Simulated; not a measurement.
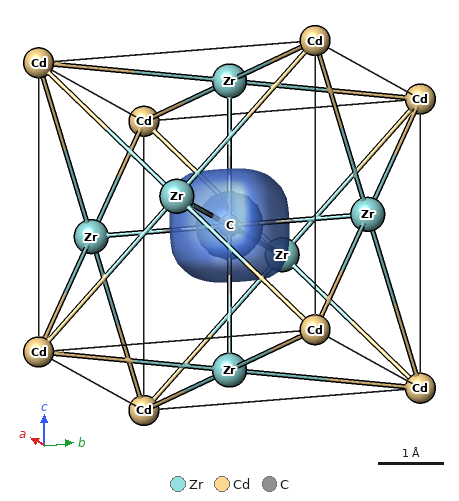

*Zr₃CdC. Isosurface of the ELF at 0.7 (blue), seen at an oblique angle. Only the valence region is drawn (cores and ρ < 0.01 e/Å³ removed). Sticks mark near contacts.*

Space group Pm-3m; a structure generated by program, which may or may not match a known phase.

Theory: DFT PBE, scalar-relativistic, plane waves, PAW.

```
CELL_PARAMETERS angstrom
4.57210 0.00000 0.00000
0.00000 4.57210 0.00000
0.00000 0.00000 4.57210
ATOMIC_POSITIONS crystal
Zr 0.00000 0.50000 0.50000
Zr 0.50000 0.00000 0.50000
Zr 0.50000 0.50000 0.00000
Cd 0.00000 0.00000 0.00000
C 0.50000 0.50000 0.50000
```

**What do the ELF domains correspond to?**

At this value the surface marks out one region wrapped around C (its valence shell), counted in one cell of 5 atoms. Regions shared between cells count once.

Values along some short contacts:
Zr–C (2.29 Å): the ELF peaks at about 0.75 in the valence shell of C, 0.7 Å from its nucleus, and drops to about 0.15 between the two atoms (no localised pair shows between them). Zr–Cd (3.23 Å): the ELF is about 0.30 at the midpoint (no shared electron pair shows on this line).

The PBE cell relaxation behind this (5 atoms in its input) needed 23 s (wall time) on one thread of Arm Neoverse V2, with a peak memory of 0.42 GiB. The command was `dft run input.yaml --threads 1 --pin off --max-ram 2048MiB --backend cpu --events-out ev --progress --plain --runs-dir out`. The host was shared, and the program was a development build.
